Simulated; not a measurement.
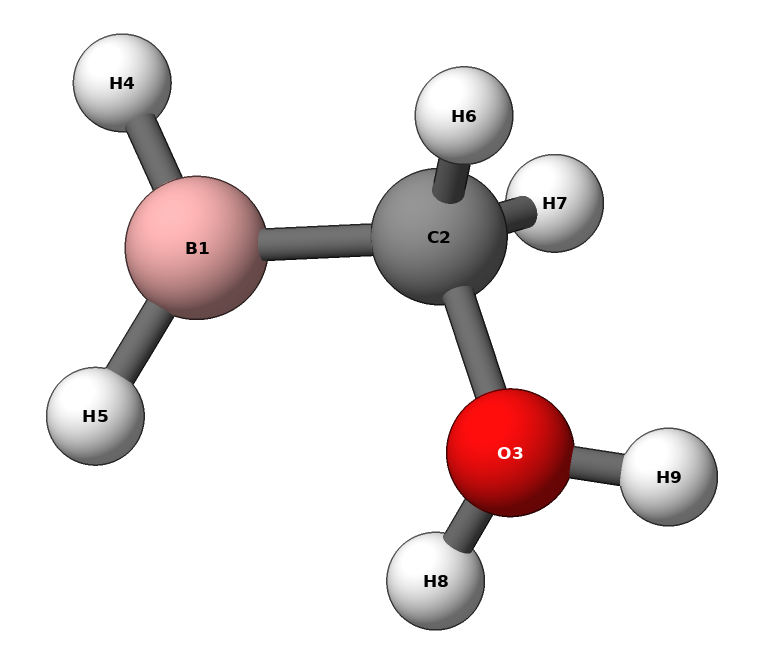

The questions are on Mulliken charges. The species has charge +1 and is a spin singlet. The geometry was computed by an optimisation with PBE0-D4/def2-TZVP. No frequency run is at hand to confirm it as a minimum. Properties computed with RKS PBE0-D4/def2-TZVP.

> Which atom carries the highest charge (most positive or least negative)?

H8, H9 (0.42 e).

> And the lowest?

O3 (−0.28 e).

Give the Mulliken charges atom by atom.

```csv
atom,value (e)
B1,−0.05
C2,−0.13
O3,−0.28
H4,0.11
H5,0.08
H6,0.22
H7,0.22
H8,0.42
H9,0.42
```

Mulliken values depend strongly on the basis set and can even reverse the polarity of a bond.

The PBE0-D4/def2-TZVP run behind this (9 atoms in its input) took 16 s on 2 threads of Arm Neoverse V2. The host was shared, so the time is rough. The program was a development build.
